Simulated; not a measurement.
# The band structure of 1T-BiSCl monolayer

1T-BiSCl monolayer; a = 3.951 Å in the plane. The bands below were computed with PBEsol (a plane-wave cutoff of 420 eV and 12 × 12 × 1 k-points). Zero is the top of the valence band.

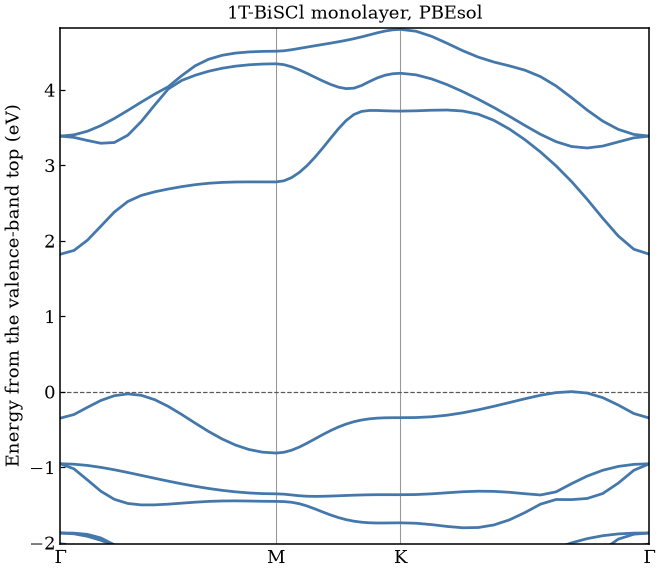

On the lines shown, the highest filled state is between Γ and K (about 31 % of the way from Γ), the lowest empty one at Γ. The gap between them is 1.82 eV and indirect; the smallest vertical gap is 2.17 eV, at Γ. PBEsol as a rule gives too small a gap, so the measured one is probably larger. Spin–orbit coupling is left out.

| point | highest filled (eV) | lowest empty (eV) | difference (eV) |
| --- | --- | --- | --- |
| Γ | −0.35 | 1.82 | 2.17 |
| M | −0.81 | 2.78 | 3.59 |
| K | −0.35 | 3.72 | 4.06 |

Cost of the run (SCF, bands and DOS, PBEsol-D3(BJ), BiSCl, 3 atoms, k-mesh 12×12×1, cutoff 420 eV): 32 s of wall time on 2 threads of Arm Neoverse N1, shared host.
